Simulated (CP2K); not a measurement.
# Inner-shell spectrum of aminoacetylene

Wanted: line positions and strengths at the N K and C K edges of aminoacetylene.

Calculated with CP2K 2026.2; linear-response TDDFT with core-valence separation, all-electron GAPW.

**1. Starting point**

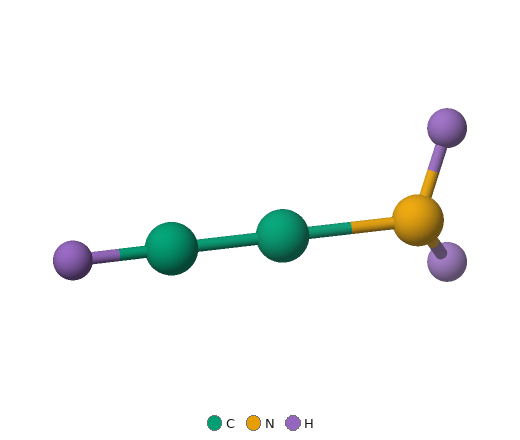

Start, viewed tilted; carbon teal, nitrogen orange, hydrogen purple.

Bond lengths: C1–C2 1.199 Å, C2–N3 1.459 Å, C1–H4 1.065 Å, N3–H5 1.018 Å, N3–H6 1.018 Å. Angles: C1–C2–N3 179.9°, C2–C1–H4 179.6°, C2–N3–H5 113.9°, C2–N3–H6 113.9°, H5–N3–H6 107.9°.

**2. Geometry**

The start structure is a rough guess, built from the bonding pattern.

Contents of run.inp:

```
&GLOBAL
  PROJECT mol
  RUN_TYPE GEO_OPT
  PRINT_LEVEL LOW
  PREFERRED_DIAG_LIBRARY SCALAPACK
&END GLOBAL
&MOTION
  &GEO_OPT
    OPTIMIZER BFGS
    MAX_ITER 60
    MAX_FORCE 6.0E-4
    MAX_DR 6.0E-3
    RMS_DR 3.0E-3
  &END GEO_OPT
&END MOTION
&FORCE_EVAL
  &DFT
    BASIS_SET_FILE_NAME BASIS_MOLOPT_UZH
    POTENTIAL_FILE_NAME POTENTIAL_UZH
    CHARGE 0
    &MGRID
      CUTOFF 320
      REL_CUTOFF 40
    &END MGRID
    &SCF
      EPS_SCF 1.0E-6
      MAX_SCF 60
    &END SCF
    &XC
      &XC_FUNCTIONAL PBE
      &END XC_FUNCTIONAL
    &END XC
  &END DFT
  &SUBSYS
    &CELL
      ABC 12 12 12
      PERIODIC XYZ
    &END CELL
    &TOPOLOGY
      &CENTER_COORDINATES
      &END CENTER_COORDINATES
    &END TOPOLOGY
    &COORD
      C     1.444900    0.109600    0.368600
      C     0.264300    0.089200    0.163000
      N    -1.172700    0.065400   -0.086100
      H     2.492600    0.131900    0.557100
      H    -1.442200    0.466300   -0.982500
      H    -1.586900   -0.862500   -0.020100
    &END COORD
    &KIND C
      BASIS_SET TZV2P-MOLOPT-PBE-GTH-q4
      POTENTIAL GTH-PBE-q4
    &END KIND
    &KIND N
      BASIS_SET TZV2P-MOLOPT-PBE-GTH-q5
      POTENTIAL GTH-PBE-q5
    &END KIND
    &KIND H
      BASIS_SET TZV2P-MOLOPT-PBE-GTH-q1
      POTENTIAL GTH-PBE-q1
    &END KIND
  &END SUBSYS
&END FORCE_EVAL
```

Run with:

```console
$ OMP_NUM_THREADS=2 cp2k.psmp -i run.inp -o run.out
```

Numbers of over 12 decimals in the logs are rounded to 6 here.

The program printed:

```text
 [... set-up and first SCF ...]
    14 DIIS/Diag.  0.66E-06    1.1     0.00000053       -23.0141023031 -2.02E-10
  *** SCF run converged in    14 steps ***
  Electronic density on regular grids:        -16.0000000000       -0.0000000000
  Core density on regular grids:               15.9999999989       -0.0000000011
  Total charge density on r-space grids:       -0.0000000011
  Total charge density g-space grids:          -0.0000000011
  Overlap energy of the core charge distribution:               1.66141e-05
[...]
Total charge density on r-space grids:       -0.0000000009
  Total charge density g-space grids:          -0.0000000009
  Overlap energy of the core charge distribution:               1.22482e-05
  Self energy of the core charge distribution:                -55.729854
  Core Hamiltonian energy:                                     17.084368
  Hartree energy:                                              22.634797
  Exchange-correlation energy:                                 -7.011285
  Total energy:                                               -23.021962
 ENERGY| Total FORCE_EVAL ( QS ) energy [hartree]            -23.021962
```

Elapsed: 2.3 min, on 2 threads of Arm Neoverse V1, shared host; peak memory 0.97 GiB; 3.9 min of CPU time.

The optimisation converged. Bond lengths (Å): C1–C2 1.214, C2–N3 1.354, C–H 1.068, N–H 1.018.

**3. N K edge, PBEh(45%), aug-cc-pVTZ**

One atom of each bonding pattern is excited: N3 (bonded to C and 2 H).

Contents of run.inp:

```
&GLOBAL
  PROJECT mol
  RUN_TYPE ENERGY
  PRINT_LEVEL LOW
  PREFERRED_DIAG_LIBRARY SCALAPACK
&END GLOBAL
&FORCE_EVAL
  &DFT
    BASIS_SET_FILE_NAME EMSL_BASIS_SETS
    POTENTIAL_FILE_NAME POTENTIAL
    AUTO_BASIS RI_XAS MEDIUM
    CHARGE 0
    &MGRID
      CUTOFF 300
      REL_CUTOFF 50
      NGRIDS 5
    &END MGRID
    &QS
      METHOD GAPW
    &END QS
    &POISSON
      PERIODIC NONE
      PSOLVER WAVELET
    &END POISSON
    &SCF
      SCF_GUESS ATOMIC
      EPS_SCF 1.0E-07
      MAX_SCF 60
    &END SCF
    &XC
      &XC_FUNCTIONAL
        &HYB_GGA_XC_PBEH
          _BETA 0.45
        &END HYB_GGA_XC_PBEH
      &END XC_FUNCTIONAL
      &HF
        FRACTION 0.45
        &MEMORY
          MAX_MEMORY 4800
        &END MEMORY
      &END HF
    &END XC
    &XAS_TDP
      &DONOR_STATES
        DEFINE_EXCITED BY_INDEX
        ATOM_LIST 3
        STATE_TYPES 1s
        N_SEARCH 3
        LOCALIZE
      &END DONOR_STATES
      TAMM_DANCOFF T
      N_EXCITED 30
      GRID N 150 200
      &KERNEL
        RI_REGION 3
        &XC_FUNCTIONAL
          &HYB_GGA_XC_PBEH
            _BETA 0.45
          &END HYB_GGA_XC_PBEH
        &END XC_FUNCTIONAL
        &EXACT_EXCHANGE
          FRACTION 0.45
        &END EXACT_EXCHANGE
      &END KERNEL
    &END XAS_TDP
    &LOCALIZE
    &END LOCALIZE
  &END DFT
  &SUBSYS
    &CELL
      ABC 13 13 13
      PERIODIC NONE
    &END CELL
    &TOPOLOGY
      &CENTER_COORDINATES
      &END CENTER_COORDINATES
    &END TOPOLOGY
    &COORD
      C     1.412191    0.114963    0.352210
      C     0.223967    0.051700    0.109695
      N    -1.114903    0.038168   -0.093315
      H     2.459316    0.164296    0.557559
      H    -1.422593    0.502234   -0.945440
      H    -1.557978   -0.871361    0.019291
    &END COORD
    &KIND C
      BASIS_SET aug-cc-pVTZ
      POTENTIAL ALL
    &END KIND
    &KIND N
      BASIS_SET aug-cc-pVTZ
      POTENTIAL ALL
    &END KIND
    &KIND H
      BASIS_SET aug-cc-pVTZ
      POTENTIAL ALL
    &END KIND
  &END SUBSYS
&END FORCE_EVAL
```

The program printed:

```text
[banner, memory and clock lines left out]
 [... set-up lines ...]
 [... banner ...]
 TOTAL NUMBERS AND MAXIMUM NUMBERS
  Total number of            - Atomic kinds:                                   3
                             - Atoms:                                          6
                             - Shell sets:                                    66
                             - Shells:                                        69
                             - Primitive Cartesian functions:                 99
                             - Cartesian basis functions:                    240
                             - Spherical basis functions:                    207
  Maximum angular momentum of the orbital basis functions:                     3
 SCF PARAMETERS         Density guess:                                    ATOMIC
                        max_scf:                                              60
                        max_scf_history:                                       0
                        max_diis:                                              4
                        eps_scf:                                        1.00E-07
                        eps_scf_history:                                0.00E+00
                        eps_diis:                                       1.00E-01
                        eps_eigval:                                     1.00E-05
                        level_shift [a.u.]:                             0.000000
                        Mixing method:                           DIRECT_P_MIXING
                        No outer SCF
 Extrapolation method: initial_guess
 Number of electrons:                                                         22
 Number of occupied orbitals:                                                 11
 Number of molecular orbitals:                                                11
 Number of orbital functions:                                                207
 Number of independent orbital functions:                                    207
 SCF WAVEFUNCTION OPTIMIZATION
  Step     Update method      Time    Convergence         Total energy    Change
     1 P_Mix/Diag. 0.40E+00   16.8     0.48211276      -133.1799009785 -1.33E+02
     2 P_Mix/Diag. 0.40E+00    3.3     0.31717403      -132.8489902867  3.31E-01
     3 P_Mix/Diag. 0.40E+00    3.2     0.20839403      -132.7058712635  1.43E-01
     4 P_Mix/Diag. 0.40E+00    3.3     0.13687307      -132.6428553479  6.30E-02
     5 P_Mix/Diag. 0.40E+00    3.3     0.08902787      -132.6136897553  2.92E-02
     6 DIIS/Diag.  0.53E-02    3.4     0.06422048      -132.5994131055  1.43E-02
     7 DIIS/Diag.  0.13E-02    3.3     0.00044779      -132.5828140472  1.66E-02
     8 DIIS/Diag.  0.62E-03    3.3     0.00046897      -132.5828159429 -1.90E-06
     9 DIIS/Diag.  0.66E-03    3.3     0.00011749      -132.5828168799 -9.37E-07
    10 DIIS/Diag.  0.19E-03    3.2     0.00003729      -132.5828170382 -1.58E-07
    11 DIIS/Diag.  0.82E-04    3.3     0.00001280      -132.5828170668 -2.87E-08
    12 DIIS/Diag.  0.22E-04    3.3     0.00000710      -132.5828170702 -3.40E-09
    13 DIIS/Diag.  0.46E-05    3.3     0.00000137      -132.5828170709 -6.55E-10
    14 DIIS/Diag.  0.34E-05    3.4     0.00000078      -132.5828170709 -2.21E-11
    15 DIIS/Diag.  0.15E-05    3.3     0.00000033      -132.5828170709 -5.57E-12
    16 DIIS/Diag.  0.78E-06    3.3     0.00000011      -132.5828170709 -8.24E-13
    17 DIIS/Diag.  0.27E-06    3.3     0.00000005      -132.5828170709 -2.56E-13
  *** SCF run converged in    17 steps ***
  Electronic density on regular grids:        -16.4642127886        5.5357872114
  Core density on regular grids:               22.0000000000       -0.0000000000
  Hard and soft densities (Lebedev):         -128.3273212923     -122.7915353156
  Total Rho_soft + Rho1_hard - Rho1_soft      -21.9999987652
  Total charge density (r-space):               0.0000012348
  Total Rho_soft + Rho0_soft (g-space):         0.0000011991
  Overlap energy of the core charge distribution:               5.37482e-05
  Self energy of the core charge distribution:               -110.256492
  Core Hamiltonian energy:                                    -20.637872
  Hartree energy:                                              41.686692
  Exchange-correlation energy:                                 -4.310071
  Hartree-Fock Exchange energy:                                -8.083382
  GAPW| Exc from hard and soft atomic rho1:                    -6.257582
  GAPW| local Eh = 1 center integrals:                        -24.724163
  Total energy:                                              -132.582817
  !===========================================================================!
  !                              XAS TDP                                      !
  !    Starting TDDFPT driven X-rays absorption spectroscopy calculations     !
  !===========================================================================!
  # Create and initialize the XAS_TDP environment
 LOCALIZE| The spread relative to a set of orbitals is computed
 LOCALIZE| Orbitals to be localized: Those with index between          1 and        3
 LOCALIZE| Spread defined by the Berry phase operator
 LOCALIZE| Optimal unitary transformation generated by Jacobi algorithm
  XAS_TDP| Reference calculation: Restricted Closed-Shell Kohn-Sham
  XAS_TDP| Tamm-Dancoff Approximation (TDA): On
  XAS_TDP| Transition Dipole Representation: VELOCITY
  XAS_TDP| EPS_PGF_XAS: 1.0E-05 (= EPS_PGF_ORB)
  XAS_TDP| EPS_FILTER: 1.0E-10
  XAS_TDP| Radial Grid(s) Info: Kind,  na,  nr
                                   N, 150, 200
  XAS_TDP| RI Region's Radius:  3.00 Ang
  XAS_TDP| XC Kernel Functional(s) used for the kernel:
 [... set-up lines ...]
  XAS_TDP| Exact Exchange Kernel: Yes
  EXACT_EXCHANGE| Scale: 0.450
  EXACT_EXCHANGE| Potential : Coulomb
  EXACT_EXCHANGE| EPS_SCREENING: 1.0E-08
  XAS_TDP| Overlap matrix occupation:  1.00
  # Localizing core orbitals for better identification
    Spread Functional     sum_in -w_i ln(|z_in|^2)    sum_in w_i(1-|z_in|^2)
                          sum_in w_i(1-|z_in|^2)/n
    Initial Spread (Berry) :                 0.2764863782        0.2762007618
                                             0.0920669206
    Localization by iterative Jacobi rotation
    Localization  for spin   1 converged in      2 iterations
    Spread Functional     sum_in -w_i ln(|z_in|^2)    sum_in w_i(1-|z_in|^2)
                          sum_in w_i(1-|z_in|^2)/n
    Total Spread (Berry) :                   0.2683193181        0.2680522907
                                             0.0893507636
  # Diagonalize localized MOs wrt the KS matrix in the subspace of each excited
    atom for better donor state identification.
  # Assign the relevant subset of the    3  lowest energy MOs to excited atoms
                    Associated    Associated        Distance to   MO spread (Ang^2)
  Spin  MO index    atom index     atom kind    MO center (Ang)   -w_i ln(|z_ij|^2)
     1         1             3             N          1.474E-04           1.988E-02
  # Integrating the xc kernel on the atomic grids ...
      Excited atom, natoms in RI_REGION:
                 3                    5
  # Computing the RI 3-center Coulomb integrals ...
  # Computing the RI 3-center Exchange integrals for batch    1(/   1) of 1 atoms of kind: N
  # Start of calculations for donor state of type 1s for atom   3 of kind N
    The following localized MO(s) have been associated with the donor state(s)
    based on the overlap with the components of a minimal STO basis:
                                             Spin   MO index     overlap(sum)
                                                1          1          1.00284
    The next best overlap for spin 1 is 0.00000 for MO with index    1
    Mulliken population analysis retricted to the associated MO(s) yields:
                                                  Spin  MO index     charge
                                                     1         1      1.004
    Calculations done:
    First singlet XAS excitation energy (eV):                398.052758
  !===========================================================================!
  !     End of TDDFPT driven X-rays absorption spectroscopy calculations      !
  !===========================================================================!
 ENERGY| Total FORCE_EVAL ( QS ) energy [hartree]           -132.582817
```

Elapsed: 77 s, on 2 threads; peak memory 2.4 GiB; 2.2 min of CPU time.

207 basis functions. The leading line of an atom is its first one with 35 % of the strongest within 2.5 eV of its lowest line over the strength cut. The first lines with a strength over 0.0015, states within 0.01 eV together:

```
                    atom  energy (eV)  states  strength, one atom
N3 (bonded to C and 2 H)       398.05       1              0.0059
                               398.81       1              0.0203
                               399.96       1              0.0155
                               400.10       1              0.0067
                               400.33       1              0.0042
                               400.54       1              0.0081
                               401.39       1              0.0116
```

On this uncorrected scale the thresholds (GW2X ionisation energy less its shift, from the run below) lie at N3 401.1 eV; lines above them are discretised continuum.

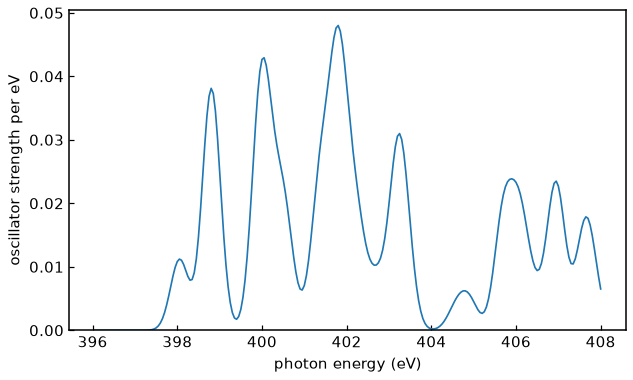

The N K spectrum of all atoms, Gaussian full width 0.5 eV.

**4. GW2X correction, N K edge**

Changed: GW2X switched on. The orbitals of the earlier run with this functional and basis are copied in, so most of the SCF is skipped.

run.inp, as its differences from that of step 3:

```diff
@@ -25,3 +25,3 @@
     &SCF
-      SCF_GUESS ATOMIC
+      SCF_GUESS RESTART
       EPS_SCF 1.0E-07
@@ -64,2 +64,4 @@
       &END KERNEL
+      &GW2X
+      &END GW2X
     &END XAS_TDP
```

The program printed:

```text
 [... SCF ...]
 Total energy:                                              -132.582817
 [...]
  # Start of calculations for donor state of type 1s for atom   3 of kind N
    The following localized MO(s) have been associated with the donor state(s)
    based on the overlap with the components of a minimal STO basis:
                                             Spin   MO index     overlap(sum)
                                                1          1          1.00284
    The next best overlap for spin 1 is 0.00000 for MO with index    1
    Mulliken population analysis retricted to the associated MO(s) yields:
                                                  Spin  MO index     charge
                                                     1         1      1.004
    - GW2X correction for donor MO with spin  1 and MO index    1:
                             iteration                convergence (eV)
                                     1                       15.238989
                                     2                        3.313974
                                     3                        0.057083
                                     4                        0.000723
      Final GW2X shift for this donor MO (eV):   4.135108
    Calculations done:
    First singlet XAS excitation energy (eV):                402.187859
    Ionization potentials for XPS (GW2X):                    405.249932
  !===========================================================================!
  !     End of TDDFPT driven X-rays absorption spectroscopy calculations      !
  !===========================================================================!
 ENERGY| Total FORCE_EVAL ( QS ) energy [hartree]           -131.894852
```

It took 27 s on 2 threads; peak memory 2.6 GiB; 47 s of CPU time.

The closing ENERGY line (-131.895 Ha) differs from the SCF total energy (-132.583 Ha); it is printed after the GW2X step and isn't used here.

Against PBEh(45%) in aug-cc-pVTZ, the leading line moves by +4.13 eV, to 402.94 eV.

```
atom  GW2X shift (eV)  core ionisation energy (eV)  leading line (eV)  term value (eV)
  N3             4.14                       405.25             402.94             2.31
```

**5. C K edge, PBEh(45%), aug-cc-pVTZ**

One atom of each bonding pattern is excited: C1 (bonded to C and H) and C2 (bonded to C and N).

run.inp, as its differences from that of step 4:

```diff
@@ -45,4 +45,4 @@
         DEFINE_EXCITED BY_INDEX
-        ATOM_LIST 3
-        STATE_TYPES 1s
+        ATOM_LIST 1 2
+        STATE_TYPES 1s 1s
         N_SEARCH 3
@@ -52,3 +52,3 @@
       N_EXCITED 30
-      GRID N 150 200
+      GRID C 150 200
       &KERNEL
@@ -64,4 +64,2 @@
       &END KERNEL
-      &GW2X
-      &END GW2X
     &END XAS_TDP
```

The program printed:

```text
 [... SCF ...]
 Total energy:                                              -132.582817
 [...]
  # Start of calculations for donor state of type 1s for atom   1 of kind C
    The following localized MO(s) have been associated with the donor state(s)
    based on the overlap with the components of a minimal STO basis:
                                             Spin   MO index     overlap(sum)
                                                1          3          1.01403
[...]
Mulliken population analysis retricted to the associated MO(s) yields:
                                                  Spin  MO index     charge
                                                     1         2      1.013
    Calculations done:
    First singlet XAS excitation energy (eV):                282.607627
  !===========================================================================!
  !     End of TDDFPT driven X-rays absorption spectroscopy calculations      !
  !===========================================================================!
 ENERGY| Total FORCE_EVAL ( QS ) energy [hartree]           -132.582817
```

Elapsed: 30 s, on 2 threads; peak memory 2.4 GiB.

207 basis functions. The leading line of an atom is its first one with 35 % of the strongest within 2.5 eV of its lowest line over the strength cut. The first lines with a strength over 0.0015, states within 0.01 eV together:

```
                  atom  energy (eV)  states  strength, one atom
C1 (bonded to C and H)       281.34       1              0.0503
                             282.56       1              0.0401
                             283.80       1              0.0095
                             284.51       1              0.0040
                             284.71       1              0.0023
                             284.89       1              0.0085
                             285.38       1              0.0044
C2 (bonded to C and N)       282.61       1              0.0536
                             283.17       1              0.0640
                             284.20       1              0.0023
                             287.69       1              0.0021
                             287.99       1              0.0055
                             288.37       1              0.0019
                             288.52       1              0.0020
```

On this uncorrected scale the thresholds (GW2X ionisation energy less its shift, from the run below) lie at C1 285.3 and C2 286.6 eV; lines above them are discretised continuum.

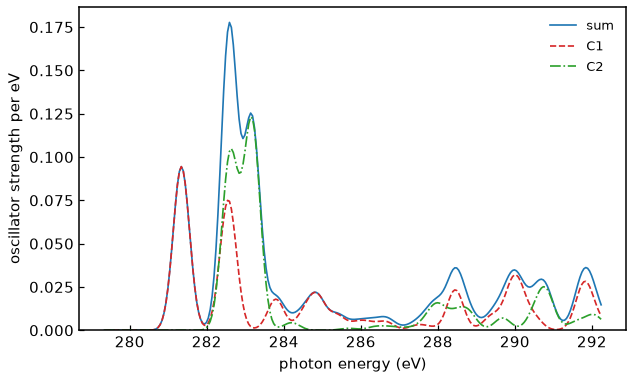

The C K spectrum of all atoms, Gaussian full width 0.5 eV.

(Continued in part 2 of 3.)

[Banner, clock and machine lines of the logs are left out without a mark of their own.]

[Logs are printed without paths, hosts, clocks, repeated set-up lines and the standing remarks that a program may print on its own settings, such as how far it seeks lower states.]

[Hosts, paths, dates, database ids (printed as entryN), source tags and the programs' standing remarks are cut or masked in the printed files.]
